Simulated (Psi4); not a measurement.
## AlH2Br: frequency calculation (part 3 of 3)

Continued. System: AlH2Br. Method: HF/STO-3G, RHF (Psi4 1.11). The geometry comes from this level: PBE0-D4/def2-TZVP.

Geometry of the input (Å):
```
Al -0.1483  -0.0647  -0.1103
Br 1.6849  0.4966  1.0797
H  -0.5616  -1.5848  -0.1392
H  -0.9197  1.0927  -0.8504
```

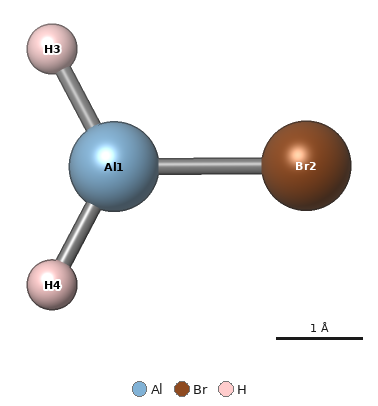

Figure 1. The input geometry (ball-and-stick view, seen on its broad side; atoms are numbered from 1 in the order of the input). Sticks mark near contacts.

### Standard output
```
Warning: used thermodynamics relations inappropriate for low-frequency modes: ['96.3350' '123.2872' '480.9565']
hf energy: -2784.8989377332 Eh
CURRENT ENERGY                                  -2784.8989377332
CURRENT REFERENCE ENERGY                        -2784.8989377332
DD SOLVATION ENERGY                                 0.0000000000
ENTHALPY                                        -2784.8730908241
ENTHALPY CORRECTION                                 0.0258469091
GIBBS FREE ENERGY                               -2784.9058655555
GIBBS FREE ENERGY CORRECTION                       -0.0069278223
HF KINETIC ENERGY                                2781.7257809528
HF POTENTIAL ENERGY                             -5566.6247186860
HF TOTAL ENERGY                                 -2784.8989377332
HF VIRIAL RATIO                                     2.0011407152
NUCLEAR REPULSION ENERGY                          126.8633287470
ONE-ELECTRON ENERGY                             -4153.5011142577
PCM POLARIZATION ENERGY                             0.0000000000
PE ENERGY                                           0.0000000000
SCF ITERATION ENERGY                            -2784.8989377332
SCF ITERATIONS                                      8.0000000000
SCF TOTAL ENERGY                                -2784.8989377332
THERMAL ENERGY                                  -2784.8740350087
THERMAL ENERGY CORRECTION                           0.0249027245
TWO-ELECTRON ENERGY                              1241.7388477775
ZERO K ENTHALPY                                 -2784.8788108988
ZPVE                                                0.0201268344
```

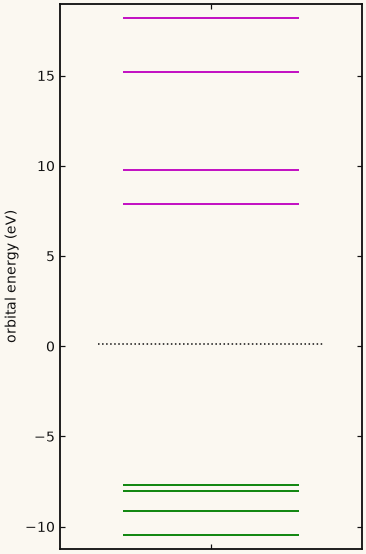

Figure 2. Orbital energies near the frontier; the dotted line parts filled from empty levels, and levels within 0.02 eV of each other stand side by side. Highest filled −7.67 eV, lowest empty 7.88 eV, 15.55 eV apart.

### Summary

```json
{"quantity": "outcome", "value": "converged"}
{"quantity": "total energy", "value": "−2784.898938 hartree"}
{"quantity": "basis functions", "value": "29"}
{"quantity": "HOMO", "value": "−7.67 eV"}
{"quantity": "LUMO", "value": "7.88 eV"}
{"quantity": "zero-point energy", "value": "0.020127 hartree"}
{"quantity": "dipole moment", "value": "2.66 D"}
{"quantity": "wavenumbers, lowest and highest", "value": "96 and 2305 cm⁻¹"}
{"quantity": "wall time", "value": "7.2 s"}
{"quantity": "peak memory", "value": "0.24 GiB"}
```

### Remarks

Also noted for this run: frequencies away from a stationary point.

Hardware: one thread of Intel Xeon Platinum 8488C (Sapphire Rapids). The host was shared with other jobs.
